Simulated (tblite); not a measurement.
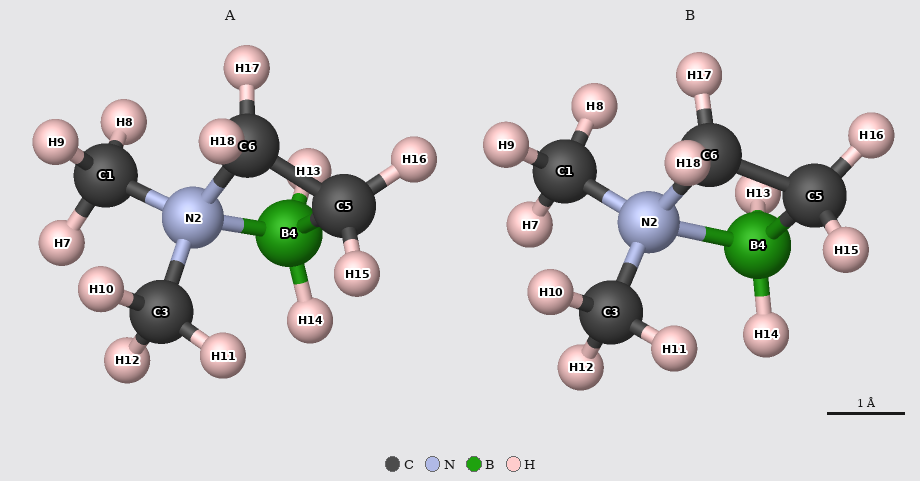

Two geometries of C4H12BN, drawn at one scale. One is the start of a relaxation, the other its converged end. The picture is a ball-and-stick view, seen at a tilt.

Level of theory: tblite, GFN2-xTB geometry optimisation, gas phase. 

### Which of the two is the end point?

Structure B is the relaxed one. Over 52 geometry steps the energy falls by 101.9 kJ/mol. H15 moves most after the best rigid fit: 0.49 Å. Largest moves by element: H 0.49 Å, C 0.22 Å, B 0.19 Å, N 0.08 Å. Some distances before and after: N2–B4 1.517 → 1.672 Å, N2–C6 1.438 → 1.480 Å, C3–H12 1.129 → 1.089 Å, C1–H7 1.123 → 1.090 Å. Bond angles that change, for instance: C5–B4–H14 107.5° → 119.2°, B4–C5–H16 108.9° → 119.1°, N2–B4–H13 117.3° → 108.0°.

The GFN2-xTB geometry optimisation behind this (18 atoms in its input) took 0.42 s of wall time on one thread of Arm Neoverse N1, with a peak memory of 0.18 GiB. The host was shared with other jobs, which can slow a run.
